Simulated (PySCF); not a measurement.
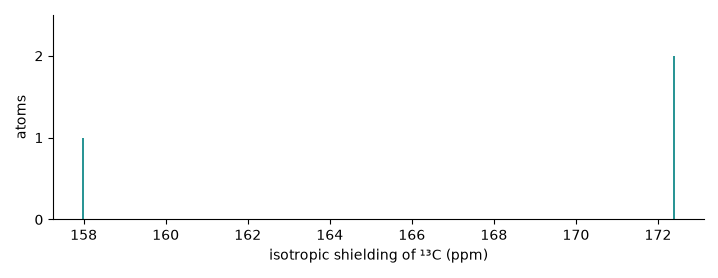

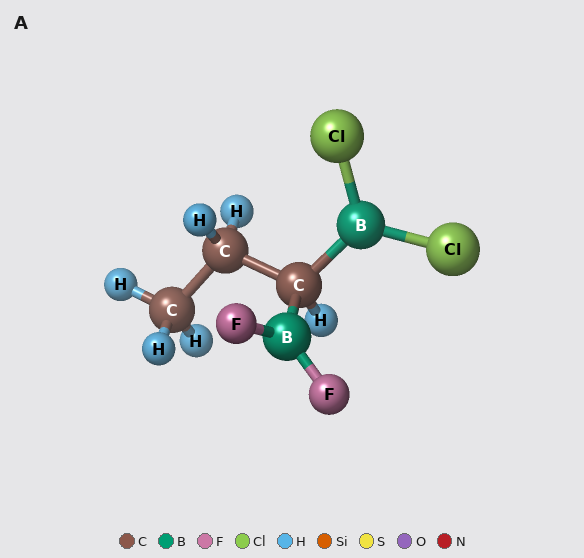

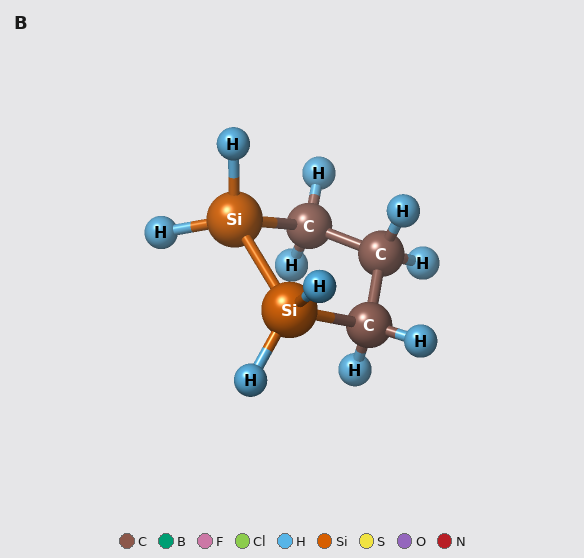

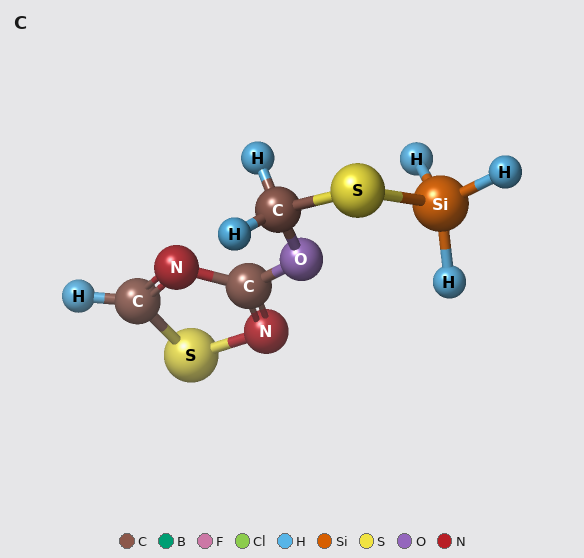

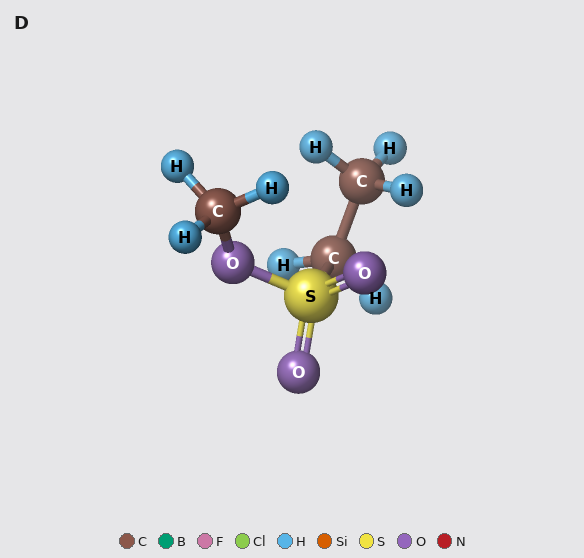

The sticks are computed shieldings of one of the molecules, for one fixed geometry (GFN2-xTB) with near-equal lines merged to their mean. Low shielding means a high chemical shift. Method: GIAO PBE0/pcSseg-1 NMR shielding, non-relativistic, gas phase (PySCF 2.14.0).

### Match the spectrum to a structure.

B, `C1C[SiH2][SiH2]C1`. Its 3 C atoms give lines at 158.0, 172.4 (2 atoms) ppm.

The geometry is semi-empirical. Around B, Si such bond lengths and angles can be off by a tenth of an ångström or more and by several degrees, and values that hang on the shape move with them.

Run times: 4 timed runs behind this (PBE0/pcSseg-1 NMR shielding; inputs of 15 atoms) took 14 to 40 s of wall time each, on one thread (processor not recorded).
